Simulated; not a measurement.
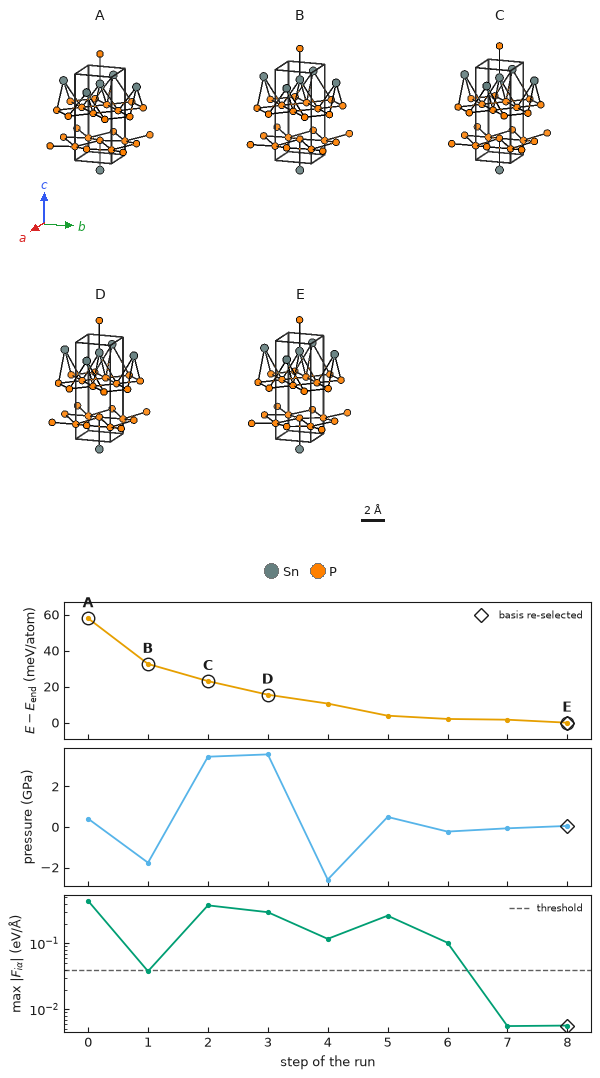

Frames of a relaxation of crystalline SnP4 (a generated structure, set up in P4mm) (coarse preliminary run), marked on the history of the run. The picture is a ball-and-stick view of the cell of the calculation, seen slightly off an axis.

Method: DFT PBE, scalar-relativistic, plane waves, PAW.

The input:
```yaml
crystal:
  lattice:
    - [3.4378795368, 0.0, 0.0]
    - [0.0, 3.4378795368, 0.0]
    - [0.0, 0.0, 7.8745256863]
  atoms:
    - { symbol: Sn, position: [0.5, 0.5, 0.8549835016] }
    - { symbol: P, position: [0.5, 0.5, 0.1997116904] }
    - { symbol: P, position: [0.5, 0.0, 0.562752319] }
    - { symbol: P, position: [0.0, 0.5, 0.562752319] }
    - { symbol: P, position: [0.0, 0.0, 0.1594854201] }
basis:
  ecutwfc: 420
kpoints:
  mp_grid: { grid: [6, 6, 2] }
hamiltonian:
  xc: pbe
scf:
  occupations: { method: gaussian, width: 0.1 }
  lower_state_search: "off"
output:
  forces: true
  stress: true
  eigenvalues: true
relax:
  adjacent_minimum: "off"
  f_tol: 0.04
  max_steps: 70
  cell: { stress_tol: 0.4 }
```

Run as
```bash
dft run input.yaml --threads 1 --pin off --max-ram 2560MiB --backend cpu --events-out ev --progress --plain --runs-dir out
```

> What happens along the run?

After 7 accepted moves (8 points after the start) the energy has fallen by 57.9 meV per atom. Largest force component: 0.44 eV/Å at the start, 0.0057 eV/Å at the end. The pressure goes from 0.41 to 0.05 GPa. The SCF was repeated once at an unchanged geometry on a basis and grid sized afresh for the cell, which shifted the energy by 1.7 meV per atom at most. The atom that moves furthest relative to the cell is Sn1 (0.12 Å along +c). Largest moves by element: Sn 0.12 Å, P 0.12 Å. The volume changes by +4.6 %, with a = b 3.438 → 3.300 Å (−4.0 %), c 7.875 → 8.942 Å (+13.6 %). Some distances before and after: Sn1–P3 2.872 → 3.201 Å, Sn1–P2 2.715 → 2.846 Å, P2–P5 2.451 → 2.345 Å, P3–P4 2.431 → 2.333 Å. Bond angles that change, for instance: P5–P2–P5 165.2° → 168.6°. The space group stays P4mm (No. 99). Energy changes below include the shifts from bases selected anew. From step 0 to 1: Sn1 moves most (0.05 Å), volume +2.9 %, energy −25.3 meV per atom. From step 1 to 2: Sn1 moves most (0.02 Å), volume −5.0 %, energy −9.5 meV per atom. From step 2 to 3: P2 moves most (0.07 Å), volume +2.2 %, energy −7.6 meV per atom. From step 3 to 8: P2 moves most (0.11 Å), volume +4.7 %, energy −15.5 meV per atom.

Limits of the set-up: the k-point mesh may be coarse for a cell with partly filled bands; without a dispersion correction the spacing of layers or molecules that only dispersion holds together is unreliable.

Time and hardware: the PBE cell relaxation behind this (5 atoms in its input) needed 78 s of wall time on one thread of Intel Xeon at 2.5 GHz (Skylake/Cascade Lake), with a peak memory of 0.37 GiB. The host was shared with other jobs. The program was a development build.
